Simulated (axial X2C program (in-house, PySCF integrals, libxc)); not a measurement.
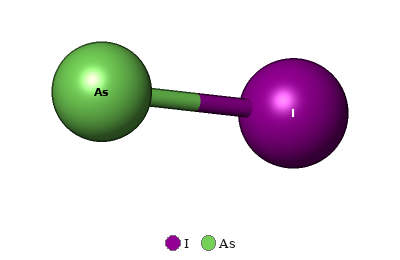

Figure 1. The molecule at the reference distance of 2.387 Å.

## Run report: IAs⁺, relativistic diatomic calculation

- system: IAs⁺, single determinant with Ω = 1/2.
- method: PBE0, two-component X2C with atomic mean-field Coulomb and Gaunt terms, I dyall-cv3z, As dyall-cv3z (cores contracted) (axial X2C program (in-house, PySCF integrals, libxc))

**Input**
```
{"zs": [53, 33], "q": 1, "bas": ["dyall-cv3z", "dyall-cv3z"], "levels": ["PBE0", "HF", "TPSSh"], "cc": true, "r0": 2.54, "thr": -2.0, "nmax": 90, "npts": 10, "nst": 2, "ntry": 6}
```

The line is the task of a batch: nuclear charges, charge, bases, the levels to run, a first guess of the distance and further settings. This report covers PBE0 with spin-orbit coupling. The log is that of the reference distance 2.387 Å, started from orbitals converged before.

Hardware: 1 CPU thread, shared host.

The run was one of a batch that the task file lists, launched with:
```bash
python <driver script> task.json out
```

**The program's output**
```
two-component X2C + atomic mean field  PBE0
basis functions 227  fitting functions 1218  grid points 5802
iter        total energy     max residual
   1      -9371.898259271     4.83e-06
   2      -9371.898259272     6.34e-06
converged
one-electron -13641.94409955  Coulomb 4154.07681708  exact exchange -65.63700763  xc functional -200.99963101  nuclear repulsion 387.73814072  atomic mean-field constant -5.13247888
```

**The points of the curve**

| R (Å) | E (hartree) | dipole (D; origin at the first atom, positive when the second is positive) | highest filled (eV) | lowest empty (eV) |
| --- | --- | --- | --- | --- |
| 2.244 | −9371.891662 | 5.39 | −12.60 | −10.36 |
| 2.315 | −9371.897011 | 5.83 | −12.72 | −10.48 |
| 2.387 | −9371.898259 | 6.25 | −12.83 | −10.60 |
| 2.470 | −9371.895971 | 6.71 | −12.94 | −10.73 |
| 2.554 | −9371.890937 | 7.12 | −13.03 | −10.84 |

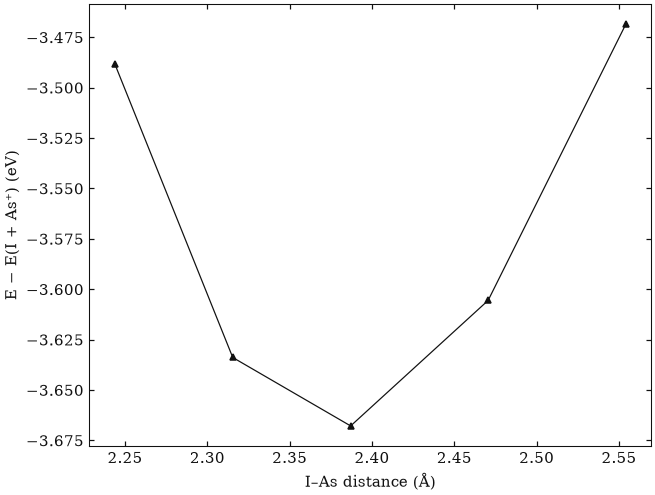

Figure 2. Energy at 5 bond lengths, for one set of occupations held fixed; the line joins the points. A polynomial of degree 3 through 5 points gives rₑ = 2.377 Å, ωₑ = 309.0 cm⁻¹ and Bₑ = 0.06333 cm⁻¹. The minimum lies 3.67 eV below I + As⁺, each computed as one determinant at the same level.

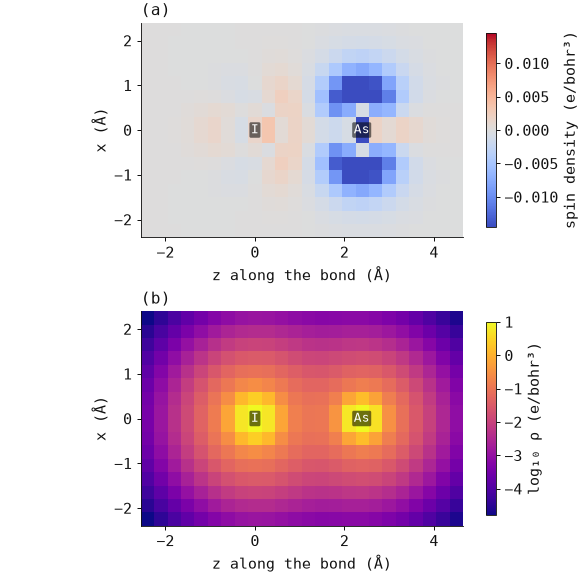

Figure 3. (a) spin density; (b) electron density on a logarithmic scale, in a plane that holds the axis, at 2.39 Å, on points 0.3 Å apart (one half computed, the other mirrored); the structure near the nuclei is finer than these points.

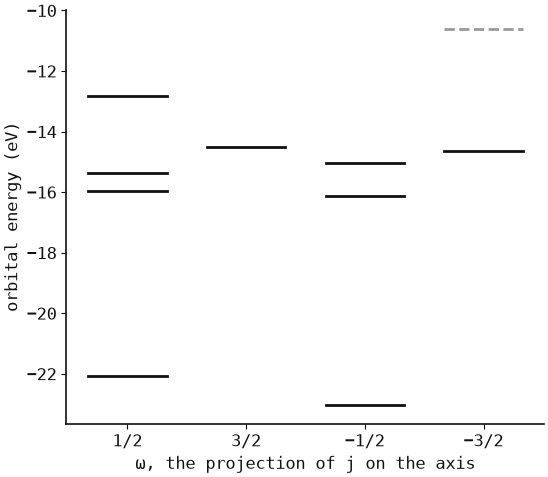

Figure 4. Orbital energies near the frontier at 2.39 Å, filled (solid) and empty (dashed). The highest filled spinor (1/2; 65 % As p, 30 % I p) lies at −12.83 eV, the lowest empty one (−3/2; 63 % As p, 32 % I p) at −10.60 eV.

**Key numbers**

- outcome: converged
- bond length rₑ: 2.377 Å
- ωₑ: 309.0 cm⁻¹
- energy at the minimum: −9371.89828 hartree
- depth below the fragments: 3.67 eV
- wall time: 8.6 s

**Notes**

To bear in mind: 5 of the 10 points asked for were kept.
